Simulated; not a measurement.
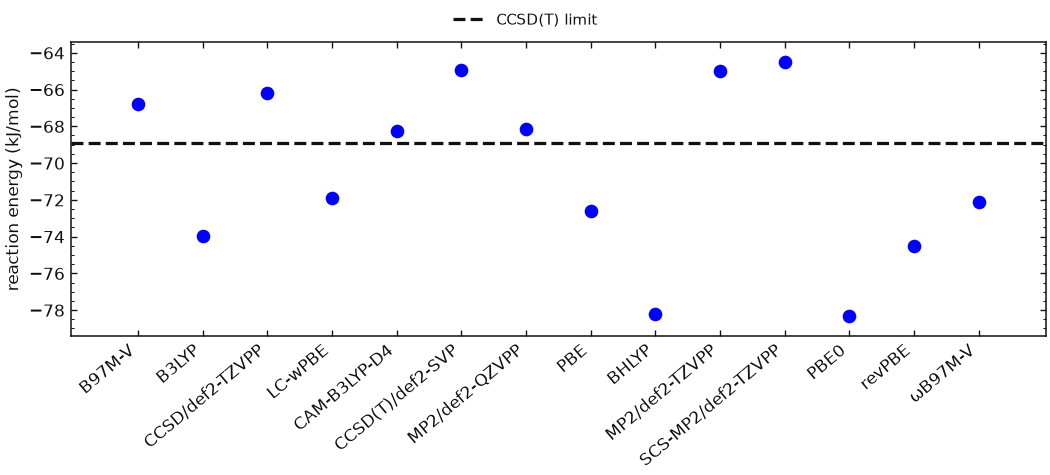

Electronic reaction energy of CH₇OSbSi (C[O][SbH][SiH3]) + HCl (Cl) → SiSbH₄Cl ([SiH3][SbH][Cl]) + CH₄O (CO) (SMILES in brackets) at several levels (functionals in def2-TZVPP unless a basis is named), isolated molecules at PBE0-D4 triple-zeta geometries, minima by their frequencies, no zero-point or thermal terms. The line is frozen-core CCSD(T) at the basis limit (MP2 extrapolated from triple and quadruple zeta, plus CCSD(T) less MP2 in a smaller set). No dispersion term is added to B3LYP, LC-wPBE, PBE, BHLYP, PBE0 and revPBE. The distance of CCSD/def2-TZVPP, CCSD(T)/def2-SVP, MP2/def2-QZVPP, MP2/def2-TZVPP and SCS-MP2/def2-TZVPP to the limit includes basis error. Core potentials past Kr. The limit lies 5.7 kJ/mol from CCSD(T)/def2-TZVPP, so the line itself is uncertain by a part of that.

Question: What range do the values span, the line included?

Answer: From −78.3 kJ/mol (PBE0) to −64.5 kJ/mol (SCS-MP2/def2-TZVPP).

Question: What do zero-point energy and temperature add?

Answer: Zero-point change 11.8 kJ/mol; at 298.15 K and 1 bar the CCSD(T) limit plus thermal terms gives an enthalpy of reaction of −59.6 and a free energy of −62.8 kJ/mol (harmonic PBE0-D4 modes, ideal gas).

Known limits of this run: outer-core shells are correlated without core-valence functions, which makes the correlated values less sure; spin-orbit coupling is left out, and with Sb it can shift these values; one conformer of each flexible molecule.
